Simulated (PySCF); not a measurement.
**C5H7Cl (SMILES ClC1=CCCC1): density, localisation and related maps**

```csv
atom,x (Å),y (Å),z (Å)
Cl,2.1645,1.9407,-0.6914
C,0.8662,0.9014,-0.2605
C,-0.2463,1.2656,0.3640
C,-1.1768,0.0987,0.5054
C,-0.2881,-1.1110,0.1567
C,0.8922,-0.5446,-0.6466
H,-0.4775,2.2734,0.6828
H,-2.0208,0.1996,-0.1885
H,-1.6077,0.0200,1.5071
H,-0.8284,-1.8904,-0.3815
H,0.0896,-1.5539,1.0808
H,0.7521,-0.6422,-1.7296
H,1.8447,-1.0220,-0.4058
```

Geometry: PBE0-D3(BJ)/def2-TZVP.

Level of theory: PBE0/pcSseg-2, SCF density, gas phase, non-relativistic (PySCF 2.14.0).

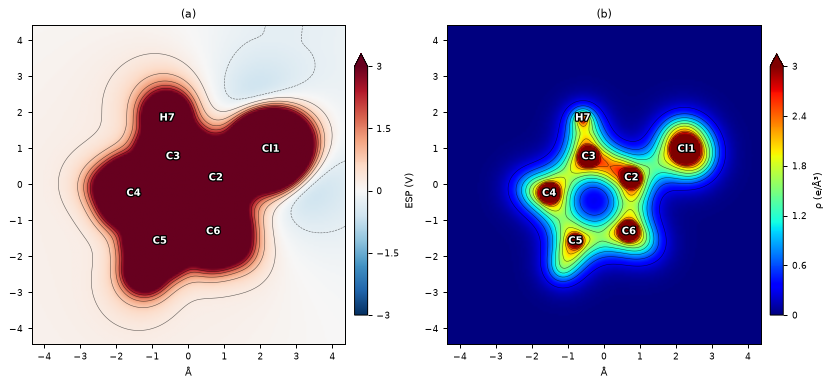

Figure 1. (a) molecular electrostatic potential; (b) total electron density on the plane of atoms Cl1, C2 and C3.

> What does the map show?

Atoms in the plane: Cl, C and H. C–C (1.33 Å): ρ is about 2.4 e/Å³ halfway. C–Cl (1.72 Å): ρ at the midpoint is about 1.5 e/Å³. C–H (1.08 Å): the density is about 2 e/Å³ at the midpoint. C–C (1.50 Å): the density is about 1.8 e/Å³ at the midpoint. In this plane, outside the dense part of the molecule, the potential is most negative (−0.6 V) near Cl1.

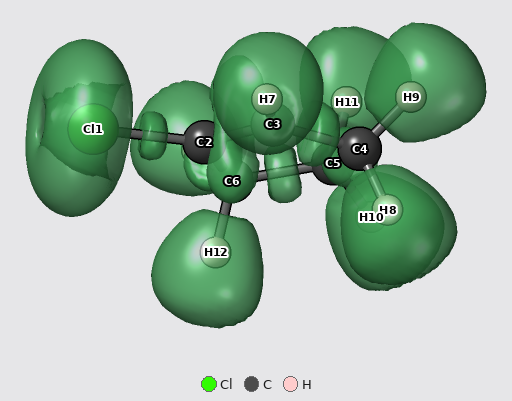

Figure 2. Isosurface of the ELF at 0.8 (green), seen from one side. Core shells and regions of very low density are left out.

> What do the ELF domains correspond to?

At this value the surface marks out five regions between bonded C–C atoms (shared pairs), one region between bonded C–Cl atoms (shared pairs), seven regions around hydrogen nuclei and one ring or bowl of non-bonding electrons around Cl. Along the contacts the grid gives the following. C–C (1.33 Å): the ELF peaks at about 0.90 between the atoms: a short, multiple covalent bond. C–Cl (1.72 Å): the ELF peaks at about 0.90 between the atoms: a shared electron pair.

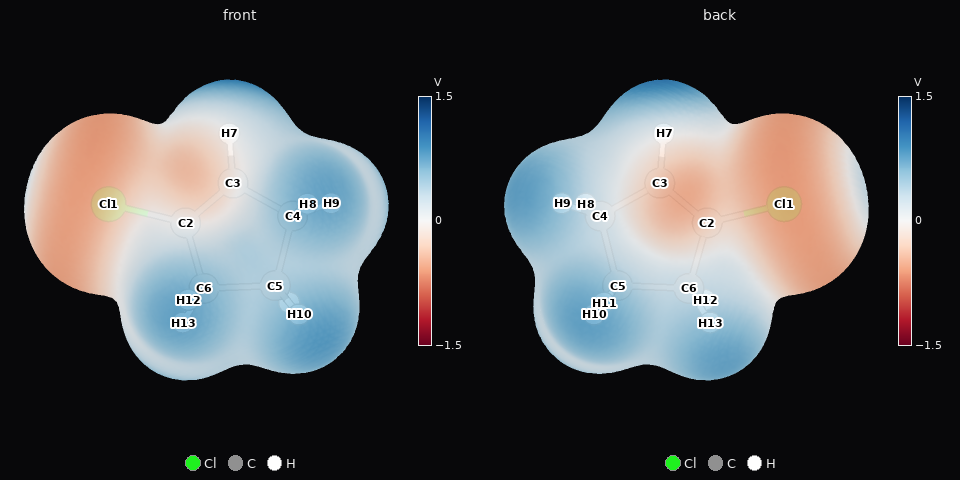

Figure 3. The electrostatic potential painted on the density surface at 0.002 e/bohr³, seen from the front and from behind; red is negative and blue positive.

> Which sites attract a positive test charge, and which a negative one?

A positive charge is drawn to the negative regions and a negative charge to the positive ones. The most negative region (about −0.6 V) lies over Cl1, the most positive (about +1.0 V) over H7. Cl1 shows a σ-hole: about +0.3 V at the tip opposite its bond, against about −0.6 V on its flanks.

> How polar is the molecule by this calculation?

Its dipole moment is 1.90 D.

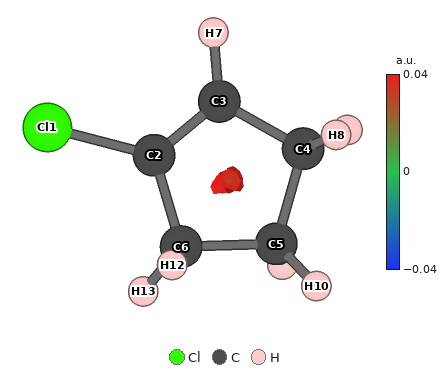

Figure 4. Non-covalent interaction (NCI) plot: the surface where the reduced density gradient is 0.5, for densities under 0.05 a.u., coloured by sign(λ₂)ρ; seen across its widest extent.

> Identify the weak interactions.

Inside the ring or cage of C2, C3, C4, C5 and C6: steric crowding (red).

Run time: a run of the PBE0/pcSseg-2 NMR shielding calculation behind this (13 atoms in its input) took 88 s on one thread of Arm Neoverse N1, with a peak memory of 1.3 GiB. The host was shared with other jobs.
